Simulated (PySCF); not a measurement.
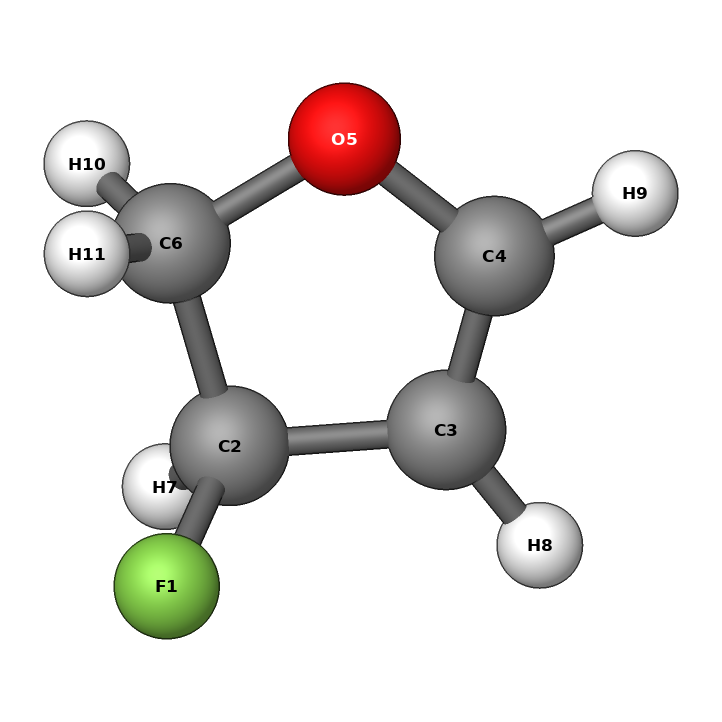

The questions are on IAO charges. The computed structure is the end point of a GFN2-xTB optimisation. No frequency run is at hand to confirm it as a minimum. Properties computed with PBE0/pcSseg-1, gas phase (PySCF 2.14.0).

List the IAO charges.

```tsv
atom	value (e)
F1	−0.34
C2	0.16
C3	−0.29
C4	0.07
O5	−0.33
C6	−0.08
H7	0.14
H8	0.17
H9	0.17
H10	0.16
H11	0.17
```

Cost: the PBE0/pcSseg-1 NMR shielding run behind this (11 atoms in its input) took 9.7 s of wall time on one thread of Intel Xeon Platinum 8488C, with a peak memory of 0.58 GiB. The host was shared with other jobs, which can slow a run.
